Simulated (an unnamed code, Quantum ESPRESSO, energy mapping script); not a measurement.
# CrSe2 in the CdI2 structure: energy mapping under PBE, QE, GBRV

Wanted: the magnetic order of CrSe2 in the CdI2 structure, its couplings and an estimate of its ordering temperature, by PBE, QE, GBRV.

Method: PBE; plane waves, collinear spin, no spin–orbit coupling, in Quantum ESPRESSO 7.5.

### 1. Starting point

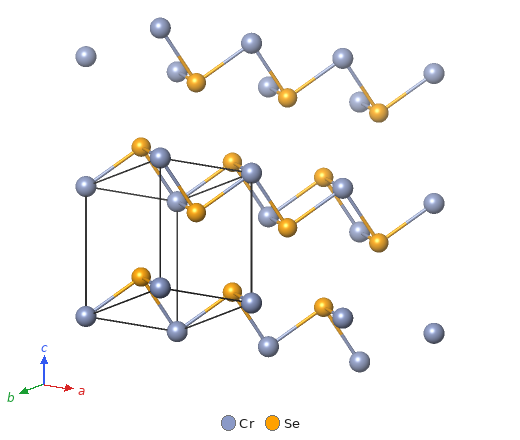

Start, viewed from a free direction; chromium light blue, selenium orange. 3×1×2 cells are drawn. Bonds to atoms that aren't drawn are left out. Some periodic images of atoms are drawn too.

Coordinates:

```cif
data_structure
_symmetry_space_group_name_H-M 'P-3m1'
_symmetry_Int_Tables_number 164
_cell_length_a 3.5281
_cell_length_b 3.5281
_cell_length_c 5.3083
_cell_angle_alpha 90.000
_cell_angle_beta 90.000
_cell_angle_gamma 120.000
_cell_volume 57.22
loop_
_atom_site_label
_atom_site_type_symbol
_atom_site_symmetry_multiplicity
_atom_site_Wyckoff_symbol
_atom_site_fract_x
_atom_site_fract_y
_atom_site_fract_z
_atom_site_occupancy
Cr1 Cr 1 a 0.00000 0.00000 0.00000 1
Se1 Se 2 d 0.33333 0.66667 0.26941 1
```

This cell was built for the study (CdI2 prototype, lattice guessed from radii), not taken from an experiment; the compound need not form in this structure.

The cell was relaxed beforehand in the unnamed code under PBEsol with U = 3.68 eV on Cr d, ortho-atomic projectors, D3(BJ) dispersion, from parallel moments.

A plain semilocal functional is the cheapest rung. It tends to spread open shells too far. These runs use Quantum ESPRESSO.

### 2. Parallel start in cell A (6 atoms)

Each cell gets its own parallel run on the same mesh, so that most of the mesh error cancels in the differences.

The potential files are GBRV's for PBE; pw.x takes the functional from them.

pw.in

```
&control
  calculation = 'scf'
  prefix = 'pw'
  outdir = './tmp/'
  pseudo_dir = './pseudo/'
  verbosity = 'low'
/
&system
  ibrav = 0
  nat = 6
  ntyp = 2
  ecutwfc = 45
  ecutrho = 360
  nbnd = 41
  occupations = 'smearing'
  smearing = 'fd'
  degauss = 0.00367493
  nspin = 2
  starting_magnetization(1) = 0.2143
/
&electrons
  conv_thr = 1.5e-08
  electron_maxstep = 120
  mixing_beta = 0.3
  mixing_mode = 'plain'
/
ATOMIC_SPECIES
  Cr 51.9961 Cr.upf
  Se 78.9710 Se.upf
CELL_PARAMETERS angstrom
  -3.52805220 0.00000000 0.00000000
  0.00000000 0.00000000 -5.30832437
  0.00000000 -6.11076566 0.00000000
ATOMIC_POSITIONS crystal
  Cr 0.50000000 0.00000000 0.50000000
  Cr 0.00000000 0.00000000 0.00000000
  Se 0.50000000 0.73059478 0.16666667
  Se 0.00000000 0.73059478 0.66666667
  Se 0.00000000 0.26940522 0.33333333
  Se 0.50000000 0.26940522 0.83333333
K_POINTS automatic
  8 6 5 0 0 0
```

Launch:

```sh
$ OMP_NUM_THREADS=1 mpirun -n 4 pw.x -nk 4 -in pw.in > pw.out
```

What it wrote:

```text
Program PWSCF v.7.5 starts
[...]
unit-cell volume          =     772.2976 (a.u.)^3
     number of atoms/cell      =            6
[...]
number of electrons       =        52.00
     number of Kohn-Sham states=           41
     kinetic-energy cutoff     =      45.0000  Ry
     charge density cutoff     =     360.0000  Ry
     scf convergence threshold =      1.5E-08
[...]
Exchange-correlation= SLA  PW   PBE  PBE
[...]
atomic species   magnetization
[...]
4 Sym. Ops., with inversion, found
[...]
number of k points=    80  Fermi-Dirac smearing, width (Ry)=  0.0037
[...]
iteration #  1     ecut=    45.00 Ry     beta= 0.30
[...]
total energy              =    -525.17699045 Ry
     estimated scf accuracy    <       1.52159838 Ry
     total magnetization       =     4.05 Bohr mag/cell
     absolute magnetization    =     4.93 Bohr mag/cell
     iteration #  2     ecut=    45.00 Ry     beta= 0.30
[...]
total energy              =    -525.14023692 Ry
     estimated scf accuracy    <       4.16014787 Ry
     total magnetization       =     4.68 Bohr mag/cell
     absolute magnetization    =     5.49 Bohr mag/cell
     iteration #  3     ecut=    45.00 Ry     beta= 0.30
[...]
total energy              =    -525.55752259 Ry
     estimated scf accuracy    <       0.15629165 Ry
     total magnetization       =     4.30 Bohr mag/cell
     absolute magnetization    =     5.72 Bohr mag/cell
     iteration #  4     ecut=    45.00 Ry     beta= 0.30
[...]
total energy              =    -525.58341502 Ry
     estimated scf accuracy    <       0.01137306 Ry
     total magnetization       =     4.47 Bohr mag/cell
     absolute magnetization    =     6.07 Bohr mag/cell
     iteration #  5     ecut=    45.00 Ry     beta= 0.30
[...]
total energy              =    -525.58651224 Ry
     estimated scf accuracy    <       0.00436942 Ry
     total magnetization       =     4.41 Bohr mag/cell
     absolute magnetization    =     6.13 Bohr mag/cell
     iteration #  6     ecut=    45.00 Ry     beta= 0.30
[...]
total energy              =    -525.58698771 Ry
     estimated scf accuracy    <       0.01243528 Ry
     total magnetization       =     4.43 Bohr mag/cell
     absolute magnetization    =     6.19 Bohr mag/cell
     iteration #  7     ecut=    45.00 Ry     beta= 0.30
[...]
total energy              =    -525.58779630 Ry
     estimated scf accuracy    <       0.00071432 Ry
     total magnetization       =     4.44 Bohr mag/cell
     absolute magnetization    =     6.24 Bohr mag/cell
     iteration #  8     ecut=    45.00 Ry     beta= 0.30
[...]
total energy              =    -525.58792549 Ry
     estimated scf accuracy    <       0.00002430 Ry
     total magnetization       =     4.43 Bohr mag/cell
     absolute magnetization    =     6.27 Bohr mag/cell
     iteration #  9     ecut=    45.00 Ry     beta= 0.30
[...]
total energy              =    -525.58796825 Ry
     estimated scf accuracy    <       0.00000994 Ry
     total magnetization       =     4.43 Bohr mag/cell
     absolute magnetization    =     6.28 Bohr mag/cell
     iteration # 10     ecut=    45.00 Ry     beta= 0.30
[...]
total energy              =    -525.58797290 Ry
     estimated scf accuracy    <       0.00000071 Ry
     total magnetization       =     4.43 Bohr mag/cell
     absolute magnetization    =     6.29 Bohr mag/cell
     iteration # 11     ecut=    45.00 Ry     beta= 0.30
[...]
total energy              =    -525.58797385 Ry
     estimated scf accuracy    <       0.00000025 Ry
     total magnetization       =     4.43 Bohr mag/cell
     absolute magnetization    =     6.29 Bohr mag/cell
     iteration # 12     ecut=    45.00 Ry     beta= 0.30
[...]
total energy              =    -525.58797420 Ry
     estimated scf accuracy    <       0.00000005 Ry
     total magnetization       =     4.43 Bohr mag/cell
     absolute magnetization    =     6.30 Bohr mag/cell
     iteration # 13     ecut=    45.00 Ry     beta= 0.30
[...]
Magnetic moment per site  (integrated on atomic sphere of radius R)
     atom   1 (R=0.291)  charge= 12.1003  magn=  2.4279
     atom   2 (R=0.291)  charge= 12.1002  magn=  2.4279
     atom   3 (R=0.291)  charge=  3.6889  magn= -0.1727
     atom   4 (R=0.291)  charge=  3.6888  magn= -0.1727
     atom   5 (R=0.291)  charge=  3.6888  magn= -0.1727
     atom   6 (R=0.291)  charge=  3.6889  magn= -0.1727
     End of self-consistent calculation
     Number of k-points >= 100: set verbosity='high' to print the bands.
     the Fermi energy is     9.1225 ev
!    total energy              =    -525.58797433 Ry
     estimated scf accuracy    <       0.00000001 Ry
     smearing contrib. (-TS)   =      -0.00186183 Ry
     internal energy E=F+TS    =    -525.58611250 Ry
     The total energy is F=E-TS. E is the sum of the following terms:
     one-electron contribution =    -245.64565551 Ry
     hartree contribution      =     143.94307368 Ry
     xc contribution           =    -163.94474383 Ry
     ewald contribution        =    -259.93878683 Ry
     total magnetization       =     4.43 Bohr mag/cell
     absolute magnetization    =     6.30 Bohr mag/cell
     convergence has been achieved in  13 iterations
=------------------------------------------------------------------------------=
   JOB DONE.
=------------------------------------------------------------------------------=
```

Wall time 2.2 min (4 MPI ranks of Arm Neoverse V2, shared host); peak memory 1.1 GiB.

Spin moment in the sphere by atom:

| atom | spin moment in the sphere (μB) |
| --- | --- |
| Cr1 | 2.43 |
| Cr2 | 2.43 |
| Se3 | -0.17 |
| Se4 | -0.17 |
| Se5 | -0.17 |
| Se6 | -0.17 |

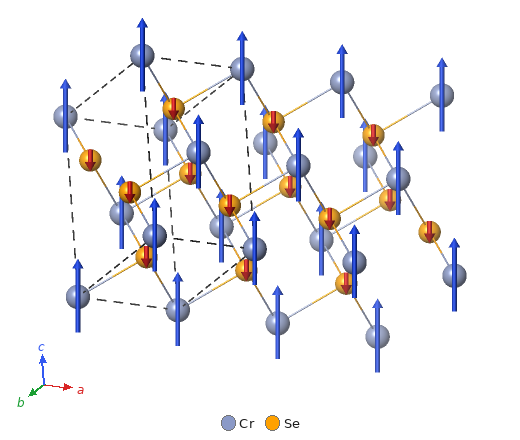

Spin moment in the sphere as arrows, the longest 2.43 μB. Up and down stand for the sign. Arrows give size and sign along the axis of quantisation, drawn up and down the page. Each arrow also spans its atom, so small moments look longer than they are. The two directions have two colours. 3×1×1 cells are drawn. Some periodic images of atoms are drawn too.

The run ends ferromagnetic.

### 3. Compensated +− start in cell A (6 atoms)

This order reverses 4 of the 6 neighbours at 3.53 Å, 0 of the 2 neighbours at 5.31 Å and 4 of the 6 neighbours at 6.11 Å, counted for an average magnetic atom.

Edit pw.in of step 2 so:

```diff
@@ -10,6 +10,6 @@
   nat = 6
-  ntyp = 2
+  ntyp = 3
   ecutwfc = 45
   ecutrho = 360
-  nbnd = 41
+  nbnd = 38
   occupations = 'smearing'
@@ -19,2 +19,3 @@
   starting_magnetization(1) = 0.2143
+  starting_magnetization(2) = -0.2143
 /
@@ -27,3 +28,4 @@
 ATOMIC_SPECIES
-  Cr 51.9961 Cr.upf
+  Cr1 51.9961 Cr.upf
+  Cr2 51.9961 Cr.upf
   Se 78.9710 Se.upf
@@ -34,4 +36,4 @@
 ATOMIC_POSITIONS crystal
-  Cr 0.50000000 0.00000000 0.50000000
-  Cr 0.00000000 0.00000000 0.00000000
+  Cr1 0.50000000 0.00000000 0.50000000
+  Cr2 0.00000000 0.00000000 0.00000000
   Se 0.50000000 0.73059478 0.16666667
```

What it wrote:

```text
[banner, memory and clock lines left out]
Program PWSCF v.7.5 starts
[...]
unit-cell volume          =     772.2976 (a.u.)^3
     number of atoms/cell      =            6
[...]
number of electrons       =        52.00
     number of Kohn-Sham states=           38
     kinetic-energy cutoff     =      45.0000  Ry
     charge density cutoff     =     360.0000  Ry
     scf convergence threshold =      1.5E-08
[...]
Exchange-correlation= SLA  PW   PBE  PBE
[...]
atomic species   magnetization
[...]
4 Sym. Ops., with inversion, found
[...]
number of k points=    80  Fermi-Dirac smearing, width (Ry)=  0.0037
[...]
iteration #  1     ecut=    45.00 Ry     beta= 0.30
[...]
total energy              =    -525.17505442 Ry
     estimated scf accuracy    <       1.50698527 Ry
     total magnetization       =    -0.00 Bohr mag/cell
     absolute magnetization    =     4.62 Bohr mag/cell
     iteration #  2     ecut=    45.00 Ry     beta= 0.30
[...]
total energy              =    -525.11140882 Ry
     estimated scf accuracy    <       4.37652131 Ry
     total magnetization       =    -0.00 Bohr mag/cell
     absolute magnetization    =     5.22 Bohr mag/cell
     iteration #  3     ecut=    45.00 Ry     beta= 0.30
[...]
total energy              =    -525.54565483 Ry
     estimated scf accuracy    <       0.16783999 Ry
     total magnetization       =    -0.00 Bohr mag/cell
     absolute magnetization    =     5.24 Bohr mag/cell
[...]
total energy              =    -525.57848237 Ry
[...]
iteration # 12     ecut=    45.00 Ry     beta= 0.30
[...]
total energy              =    -525.57848264 Ry
     estimated scf accuracy    <       0.00000013 Ry
     total magnetization       =    -0.00 Bohr mag/cell
     absolute magnetization    =     5.62 Bohr mag/cell
     iteration # 13     ecut=    45.00 Ry     beta= 0.30
[...]
Magnetic moment per site  (integrated on atomic sphere of radius R)
     atom   1 (R=0.291)  charge= 12.0987  magn=  2.3501
     atom   2 (R=0.291)  charge= 12.0986  magn= -2.3502
     atom   3 (R=0.291)  charge=  3.6876  magn=  0.0313
     atom   4 (R=0.291)  charge=  3.6875  magn= -0.0313
     atom   5 (R=0.291)  charge=  3.6875  magn= -0.0313
     atom   6 (R=0.291)  charge=  3.6876  magn=  0.0313
     End of self-consistent calculation
     Number of k-points >= 100: set verbosity='high' to print the bands.
     the Fermi energy is     9.1417 ev
!    total energy              =    -525.57848280 Ry
     estimated scf accuracy    <          4.8E-09 Ry
     smearing contrib. (-TS)   =      -0.00273394 Ry
     internal energy E=F+TS    =    -525.57574886 Ry
     The total energy is F=E-TS. E is the sum of the following terms:
     one-electron contribution =    -245.59209642 Ry
     hartree contribution      =     143.87542032 Ry
     xc contribution           =    -163.92028593 Ry
     ewald contribution        =    -259.93878683 Ry
     total magnetization       =    -0.00 Bohr mag/cell
     absolute magnetization    =     5.62 Bohr mag/cell
     convergence has been achieved in  13 iterations
```

Run time: 2 min. Hardware: 4 MPI ranks; peak memory 1 GiB.

Spin moment in the sphere by atom:

| atom | spin moment in the sphere (μB) |
| --- | --- |
| Cr1 | 2.35 |
| Cr2 | -2.35 |
| Se3 | 0.03 |
| Se4 | -0.03 |
| Se5 | -0.03 |
| Se6 | 0.03 |

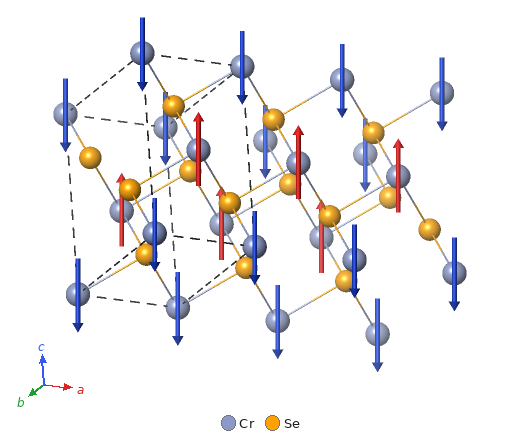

Spin moment in the sphere as arrows, the longest 2.35 μB. Up and down stand for the sign. Arrows give size and sign along the axis of quantisation, drawn up and down the page. The two directions have two colours. 3×1×1 cells are drawn. Some periodic images of atoms are drawn too.

The run ends antiferromagnetic, 67.54 meV a magnetic atom above the parallel order of its cell (energies taken at zero occupation width, not the printed F).

### 4. Run 3 (parallel; cell B, 6 atoms)

The parallel order again, as the reference for this cell.

This run holds the same structure in another cell (b 5.308 → 3.528 Å, c 6.111 → 10.617 Å, γ 90.0 → 120.0°).

pw.in

```
&control
  calculation = 'scf'
  prefix = 'pw'
  outdir = './tmp/'
  pseudo_dir = './pseudo/'
  verbosity = 'low'
/
&system
  ibrav = 0
  nat = 6
  ntyp = 2
  ecutwfc = 45
  ecutrho = 360
  nbnd = 41
  occupations = 'smearing'
  smearing = 'fd'
  degauss = 0.00367493
  nspin = 2
  starting_magnetization(1) = 0.2143
/
&electrons
  conv_thr = 1.5e-08
  electron_maxstep = 120
  mixing_beta = 0.3
  mixing_mode = 'plain'
/
ATOMIC_SPECIES
  Cr 51.9961 Cr.upf
  Se 78.9710 Se.upf
CELL_PARAMETERS angstrom
  3.52805220 0.00000000 0.00000000
  -1.76402610 3.05538283 0.00000000
  0.00000000 0.00000000 10.61664873
ATOMIC_POSITIONS crystal
  Cr 0.00000000 0.00000000 0.00000000
  Cr 0.00000000 0.00000000 0.50000000
  Se 0.33333333 0.66666667 0.13470261
  Se 0.33333333 0.66666667 0.63470261
  Se 0.66666667 0.33333333 0.36529739
  Se 0.66666667 0.33333333 0.86529739
K_POINTS automatic
  10 10 3 0 0 0
```

What it wrote:

```text
[banner, memory and clock lines left out]
Program PWSCF v.7.5 starts
[...]
unit-cell volume          =     772.2976 (a.u.)^3
     number of atoms/cell      =            6
[...]
number of electrons       =        52.00
     number of Kohn-Sham states=           41
     kinetic-energy cutoff     =      45.0000  Ry
     charge density cutoff     =     360.0000  Ry
[...]
internal energy E=F+TS    =    -525.58611407 Ry
     The total energy is F=E-TS. E is the sum of the following terms:
     one-electron contribution =    -245.65378847 Ry
     hartree contribution      =     143.95337141 Ry
     xc contribution           =    -163.94691005 Ry
     ewald contribution        =    -259.93878696 Ry
     total magnetization       =     4.47 Bohr mag/cell
     absolute magnetization    =     6.30 Bohr mag/cell
     convergence has been achieved in  14 iterations
[key lines of the parts left out:]
!    total energy              =    -525.58800342 Ry
the Fermi energy is     9.1204 ev
```

Elapsed: 74 s, on 4 MPI ranks; peak memory 0.86 GiB; 4.9 min of CPU time.

The run ends ferromagnetic. For each magnetic atom its energy differs from the parallel run of the first cell by -0.10 meV, an error that one common reference would have brought in.

### 5. Order 4: compensated +−, cell B of 6 atoms

This order reverses 0 of the 6 neighbours at 3.53 Å, 2 of the 2 neighbours at 5.31 Å and 0 of the 6 neighbours at 6.11 Å, counted for an average magnetic atom.

Edit pw.in of step 4 so:

```diff
@@ -10,6 +10,6 @@
   nat = 6
-  ntyp = 2
+  ntyp = 3
   ecutwfc = 45
   ecutrho = 360
-  nbnd = 41
+  nbnd = 38
   occupations = 'smearing'
@@ -19,2 +19,3 @@
   starting_magnetization(1) = 0.2143
+  starting_magnetization(2) = -0.2143
 /
@@ -27,3 +28,4 @@
 ATOMIC_SPECIES
-  Cr 51.9961 Cr.upf
+  Cr1 51.9961 Cr.upf
+  Cr2 51.9961 Cr.upf
   Se 78.9710 Se.upf
@@ -34,4 +36,4 @@
 ATOMIC_POSITIONS crystal
-  Cr 0.00000000 0.00000000 0.00000000
-  Cr 0.00000000 0.00000000 0.50000000
+  Cr1 0.00000000 0.00000000 0.00000000
+  Cr2 0.00000000 0.00000000 0.50000000
   Se 0.33333333 0.66666667 0.13470261
```

What it wrote:

```text
[banner, memory and clock lines left out]
Program PWSCF v.7.5 starts
[...]
unit-cell volume          =     772.2976 (a.u.)^3
     number of atoms/cell      =            6
[...]
number of electrons       =        52.00
     number of Kohn-Sham states=           38
     kinetic-energy cutoff     =      45.0000  Ry
     charge density cutoff     =     360.0000  Ry
[...]
internal energy E=F+TS    =    -525.58083410 Ry
     The total energy is F=E-TS. E is the sum of the following terms:
     one-electron contribution =    -245.63406229 Ry
     hartree contribution      =     143.94784723 Ry
     xc contribution           =    -163.95583208 Ry
     ewald contribution        =    -259.93878696 Ry
     total magnetization       =     0.00 Bohr mag/cell
     absolute magnetization    =     6.30 Bohr mag/cell
     convergence has been achieved in  14 iterations
[key lines of the parts left out:]
!    total energy              =    -525.58332868 Ry
the Fermi energy is     9.1791 ev
```

Run time: 70 s. Hardware: 4 MPI ranks; peak memory 0.85 GiB; 4.6 min of CPU time.

The run ends antiferromagnetic, 33.86 meV a magnetic atom above the parallel order of its cell (energies taken at zero occupation width, not the printed F).

### 6. Parallel start in cell C (9 atoms)

A new cell needs its own zero of energy.

pw.in

```
&control
  calculation = 'scf'
  prefix = 'pw'
  outdir = './tmp/'
  pseudo_dir = './pseudo/'
  verbosity = 'low'
/
&system
  ibrav = 0
  nat = 9
  ntyp = 2
  ecutwfc = 45
  ecutrho = 360
  nbnd = 60
  occupations = 'smearing'
  smearing = 'fd'
  degauss = 0.00367493
  nspin = 2
  starting_magnetization(1) = 0.2143
/
&electrons
  conv_thr = 2.2e-08
  electron_maxstep = 120
  mixing_beta = 0.3
  mixing_mode = 'plain'
/
ATOMIC_SPECIES
  Cr 51.9961 Cr.upf
  Se 78.9710 Se.upf
CELL_PARAMETERS angstrom
  0.00000000 0.00000000 -5.30832437
  0.00000000 6.11076566 0.00000000
  5.29207830 -3.05538283 0.00000000
ATOMIC_POSITIONS crystal
  Cr 0.00000000 0.00000000 0.00000000
  Cr 0.00000000 0.33333333 0.66666667
  Cr 0.00000000 0.66666667 0.33333333
  Se 0.73059478 0.33333333 0.00000000
  Se 0.73059478 0.66666667 0.66666667
  Se 0.73059478 0.00000000 0.33333333
  Se 0.26940522 0.33333333 0.33333333
  Se 0.26940522 0.66666667 0.00000000
  Se 0.26940522 0.00000000 0.66666667
K_POINTS automatic
  6 6 6 0 0 0
```

What it wrote:

```text
[banner, memory and clock lines left out]
Program PWSCF v.7.5 starts
[...]
unit-cell volume          =    1158.4464 (a.u.)^3
     number of atoms/cell      =            9
[...]
number of electrons       =        78.00
     number of Kohn-Sham states=           60
     kinetic-energy cutoff     =      45.0000  Ry
     charge density cutoff     =     360.0000  Ry
[...]
internal energy E=F+TS    =    -788.37851469 Ry
     The total energy is F=E-TS. E is the sum of the following terms:
     one-electron contribution =    -368.46598366 Ry
     hartree contribution      =     215.91274746 Ry
     xc contribution           =    -245.91709825 Ry
     ewald contribution        =    -389.90818025 Ry
     total magnetization       =     6.66 Bohr mag/cell
     absolute magnetization    =     9.45 Bohr mag/cell
     convergence has been achieved in  13 iterations
[key lines of the parts left out:]
!    total energy              =    -788.38172748 Ry
the Fermi energy is     9.1195 ev
```

The job ended after 2.7 min (4 MPI ranks; peak memory 1.3 GiB; 11 min of CPU time).

The run ends ferromagnetic. For each magnetic atom its energy differs from the parallel run of the first cell by 2.01 meV, an error that one common reference would have brought in.

(Continued in part 2 of 2.)

[Logs and program files are shortened in this print: banners, set-up blocks, solver, clock and traceback lines can be left out without a mark of their own.]

[Logs are printed without paths, hosts, clocks, repeated set-up lines and the standing remarks that a program may print on its own settings, such as how far it seeks lower states.]

[Hosts, paths, dates, database ids (printed as entryN), source tags and the programs' standing remarks are cut or masked in the printed files.]

[Where a cell is said to come from a database of computed structures, the database is the Materials Project.]
